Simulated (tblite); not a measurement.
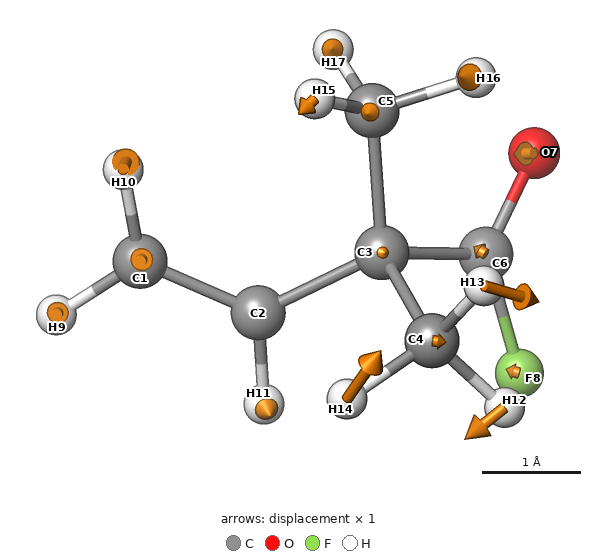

This is a relaxation of C$_{6}$H$_{9}$FO. The starting structure is drawn; orange arrows show the displacements, at their true length. The two geometries are superimposed by the best rigid fit.

Style: ball-and-stick. Shown at a tilt.

All numbers below come from GFN2-xTB geometry optimisation, gas phase in tblite 0.8.0. 

### Describe the change and its energy.

The atom that moves furthest after the best rigid fit is H14 (0.79 Å). Largest moves by element: H 0.79 Å, O 0.32 Å, C 0.28 Å, F 0.15 Å. Among the contacts that change: C2–C3 1.473 → 1.515 Å, C5–H16 1.129 → 1.087 Å, C6–O7 1.217 → 1.179 Å, C4–H12 1.112 → 1.087 Å. Bond angles that change, for instance: C3–C6–O7 121.3° → 129.9°, C2–C3–C6 112.4° → 105.0°, C3–C4–H12 105.6° → 111.1°. Among other motions, groups turn about C3–C4 by about 40°, C2–C3 by about 20°. The energy falls by 11.9 kcal/mol in 116 geometry steps.
